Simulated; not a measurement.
Single-point calculation of C2H4P (charge −1)

C2H4P, charge −1, computed with MRCI-RELAXED/STO-3G, RHF.

The geometry comes from this level: GFN2-xTB.

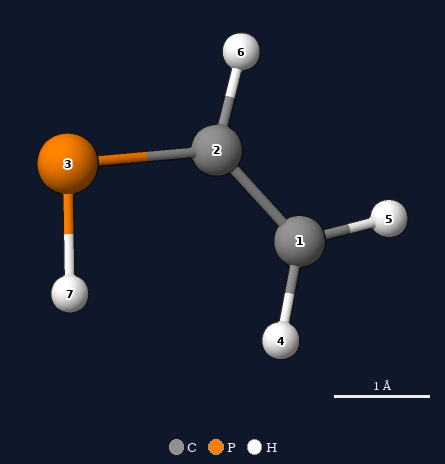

Figure 1. The structure as given in the input (ball-and-stick view, seen at a tilt; atoms are numbered from 1 in the order of the input).

Input
```yaml
crystal:
  periodic: [false, false, false]
  atoms:
    - {symbol: C, position_ang: [0.004510, 0.374330, -0.866450]}
    - {symbol: C, position_ang: [-0.178170, 0.368090, 0.462820]}
    - {symbol: P, position_ang: [0.064920, -0.929080, 1.623580]}
    - {symbol: H, position_ang: [0.353200, -0.497900, -1.398870]}
    - {symbol: H, position_ang: [-0.191740, 1.259240, -1.460420]}
    - {symbol: H, position_ang: [-0.528720, 1.281210, 0.943700]}
    - {symbol: H, position_ang: [0.476000, -1.855900, 0.695650]}
basis:
  gaussian:
    orbitals: STO-3G
total_charge: -1
correlation:
  method: fic_mrcisd_q_relaxed
  active_space:
    window: {electrons: 8, orbitals: 8}
    states: [{multiplicity: 1, weights: [1]}]
  electrons: outside_noble_gas
accuracy: low
output:
  orbitals: {seedname: orbitals}
```

Launch command:
```bash
dft run job.yaml --threads 1 --pin off --max-ram 2610MiB --events-out events.jsonl --progress --plain --runs-dir runs
```

The program's output
```
Functional definition: HF
  name "HF"
  exchange = exact_x
  correlation = 0
284 factors; integrals over basis functions are off by at most 4.3e-5 eV
mean field evaluation 1: about -11258.2940 eV, gradient 1.9e1 eV
mean field evaluation 2: about -11258.3844 eV, gradient 1.9e1 eV
mean field evaluation 4: about -11259.8910 eV, gradient 1.6e0 eV
mean field evaluation 8: about -11259.9068 eV, gradient 3.0e-5 eV
mean field -11259.90595862 eV, -413.7939117408 hartree, gradient 5.6e-7 eV, S^2 0.000000; 0 other end points of the search recorded, 0 dependent functions left out
reference -11259.90595862 eV, -413.7939117408 hartree; 16, 16 occupied and 7, 7 virtual orbitals, 284 factors
state -11262.40857738 eV, -413.8858812838 hartree
contracted CI cycle   1: correlation -0.00000000 eV, -0.0000000000 hartree, residual 1.11e1 eV
contracted CI cycle   2: correlation -2.38906713 eV, -0.0877965978 hartree, residual 2.24e0 eV
contracted CI cycle   3: correlation -2.48063179 eV, -0.0911615369 hartree, residual 6.73e-1 eV
contracted CI cycle   4: correlation -2.48828420 eV, -0.0914427579 hartree, residual 2.60e-1 eV
contracted CI cycle   5: correlation -2.48938961 eV, -0.0914833808 hartree, residual 8.28e-2 eV
contracted CI cycle   6: correlation -2.48950623 eV, -0.0914876666 hartree, residual 2.72e-2 eV
contracted CI cycle   7: correlation -2.48951986 eV, -0.0914881674 hartree, residual 9.85e-3 eV
contracted CI cycle   8: correlation -2.48952168 eV, -0.0914882343 hartree, residual 3.71e-3 eV
contracted CI cycle   9: correlation -2.48952196 eV, -0.0914882447 hartree, residual 1.64e-3 eV
state -11262.40857738 eV, -413.8858812838 hartree; corrected -11265.03184543 eV, -413.9822846067 hartree
state -11262.15716831 eV, -413.8766421713 hartree
contracted CI cycle   1: correlation 0.00000000 eV, 0.0000000000 hartree, residual 1.22e1 eV
contracted CI cycle   2: correlation -2.59135083 eV, -0.0952303866 hartree, residual 2.62e0 eV
contracted CI cycle   3: correlation -2.70995391 eV, -0.0995889692 hartree, residual 8.74e-1 eV
contracted CI cycle   4: correlation -2.72407594 eV, -0.1001079442 hartree, residual 2.95e-1 eV
contracted CI cycle   5: correlation -2.72551132 eV, -0.1001606937 hartree, residual 8.93e-2 eV
contracted CI cycle   6: correlation -2.72564528 eV, -0.1001656165 hartree, residual 3.45e-2 eV
contracted CI cycle   7: correlation -2.72566582 eV, -0.1001663713 hartree, residual 1.20e-2 eV
contracted CI cycle   8: correlation -2.72566838 eV, -0.1001664653 hartree, residual 4.07e-3 eV
contracted CI cycle   9: correlation -2.72566871 eV, -0.1001664775 hartree, residual 1.64e-3 eV
state -11262.15716831 eV, -413.8766421713 hartree; corrected -11265.02798728 eV, -413.9821428224 hartree
state -11262.40857738 eV, -413.8858812838 hartree; corrected -11265.03184543 eV, -413.9822846067 hartree
Total energy: -11265.03184543 eV, -413.9822846067 hartree
```

Key numbers

| quantity | value |
| --- | --- |
| outcome | converged |
| total energy | −413.982285 hartree |
| SCF energy | −413.793912 hartree |
| correlation energy | −0.188373 hartree |
| basis functions | 23 |
| SCF solution under orbital rotations | stable |
| hardware | 1 thread of Arm Neoverse V2, 128 GiB of memory available, shared host |
| wall time | 11 s |
| peak memory | 0.27 GiB |

The input asks for low accuracy.
